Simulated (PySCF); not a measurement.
CAl₂O₂

The calculation's input:

```
from pyscf import gto, dft

mol = gto.M(
    atom='''
C   -2.507493  -2.897647   0.594733
Al  -2.628420  -4.458586   1.968405
Al  -0.817694  -2.353629  -1.126780
O   -2.490511  -1.930450  -0.222266
O   -1.471978  -3.705310   0.490545
''',
    basis='def2-tzvpd',
    max_memory=3720,
    verbose=3,
    spin=0,
    charge=0,
)

ks = dft.RKS(mol, xc='pbe0')
ks = ks.density_fit(auxbasis='def2-universal-jkfit')
ks.grids.level = 3
ks.conv_tol = 1e-09
ks.max_cycle = 100
ks.kernel()
if not ks.converged:
    ks = ks.newton().run(ks.mo_coeff, ks.mo_occ)

etot = ks.e_tot
print('E = %.10f Eh' % etot)
grad = ks.nuc_grad_method().kernel()
ks.analyze()
```

Run with:

```sh
OMP_NUM_THREADS=2 python run.py
```

Geometry: PBE0-D3(BJ)/def2-SVP.

Method: PySCF 2.14.0, Gaussian-basis quantum chemistry of an isolated molecule with PySCF, energy and nuclear gradient, functional PBE0.

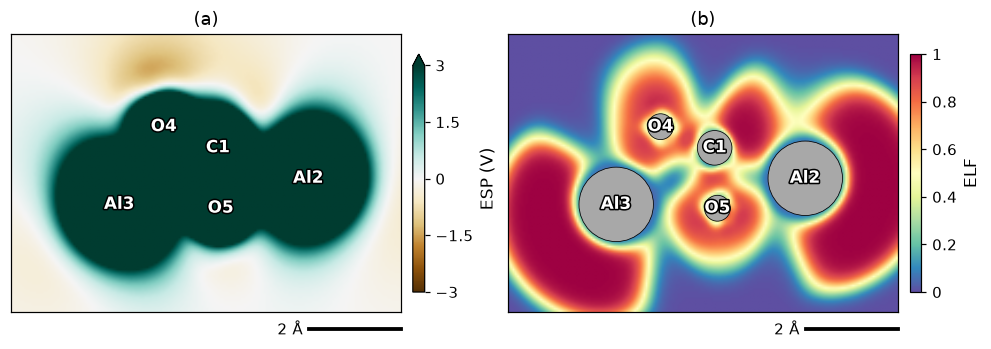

Figure 1. (a) molecular electrostatic potential; (b) ELF on the molecular plane. Grey discs cover the atomic cores in the ELF map.

What do the fields say about this system?

Answer. The plane passes through C, Al and O nuclei.
C–O (1.27 Å): the ELF peaks at about 0.90 between the atoms (a polar covalent bond).
Al–O (1.95 Å): the ELF peaks at about 0.90 in the valence shell of O, 0.6 Å from its nucleus, and is about 0.55 at the midpoint.
C–Al (2.08 Å): the ELF peaks at about 0.80 in the valence shell of C, 0.7 Å from its nucleus, and is about 0.50 at the midpoint.
C–O (1.32 Å): the ELF peaks at about 0.85 between the atoms; a shared but strongly polarised pair.
Al–O (2.02 Å): the ELF peaks at about 0.85 in the valence shell of O, 0.5 Å from its nucleus, and is about 0.35 at the midpoint.
The ELF also peaks beside O4, away from the bonds: lone-pair regions.
In this plane, outside the dense part of the molecule, the potential is most negative (−1.4 V) near O4.

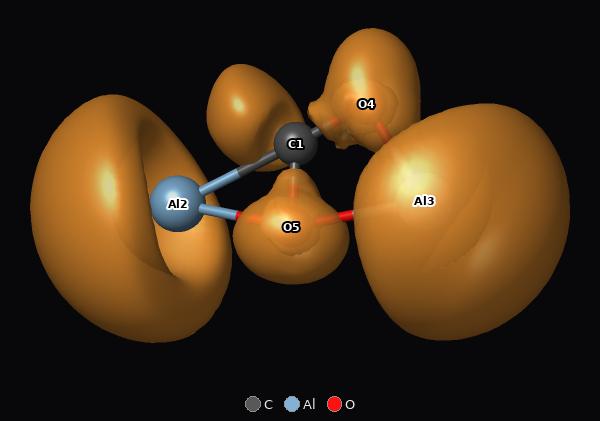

Figure 2. Isosurface of the ELF at 0.75 (orange), seen at a tilt. Only the valence region is drawn (cores and ρ < 0.01 e/Å³ removed).

What do the ELF domains correspond to?

Answer. At this value the surface marks out two regions on O in which the atom's valence shell and bonds are merged, two lobes on Al, pointing away from the bonds (lone pairs) and one lobe on C, pointing away from the bonds (lone pairs).

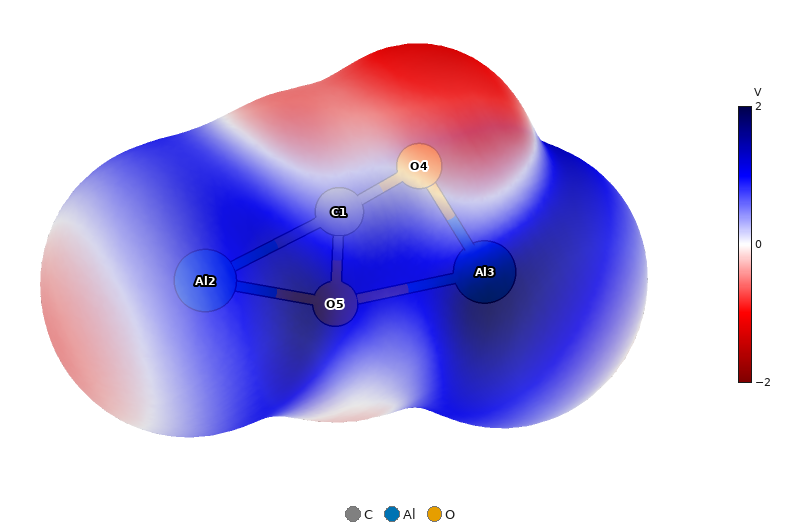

Figure 3. The electrostatic potential painted on the density surface at 0.002 e/bohr³, seen at a tilt; the colour scale runs from red (negative) to blue (positive).

Describe the electrostatic potential map.

Answer. The most negative region (about −1.2 V, or −28 kcal/mol for a unit charge) lies over O4, the most positive (about +1.9 V, or +44 kcal/mol for a unit charge) over Al3. O4 is a likely acceptor of a hydrogen bond.

How polar is the molecule by this calculation?

Answer. Its dipole moment is 0.49 D.

Cost: the PySCF run behind this (5 atoms in its input) needed 17 s of wall time on 2 threads of Arm Neoverse V2. The host was shared, so the time is rough.
